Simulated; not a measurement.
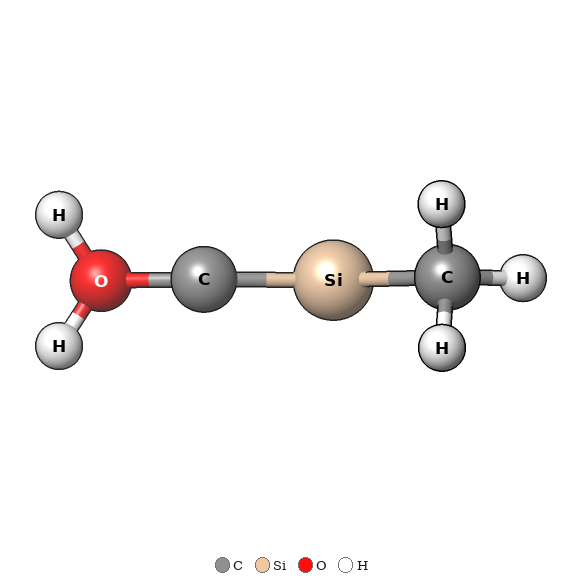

Charge +1, singlet. The geometry was computed by an optimisation with PBE0-D4/def2-TZVP. No frequency run is at hand to confirm it as a minimum. Level of theory: RKS PBE0-D4/def2-TZVPP.

Predict the main results.

The species is C2H5OSi(+).
- HOMO energy (Kohn–Sham orbital): −11.76 eV
- LUMO energy (Kohn–Sham orbital): −7.31 eV
- HOMO–LUMO gap: 4.45 eV
- dispersion correction: −10.7 kJ/mol

Timing: the PBE0-D4/def2-TZVPP run behind this (9 atoms in its input) took 2.9 s on 2 threads of Arm Neoverse V1. The host was shared, and the program was a development build.
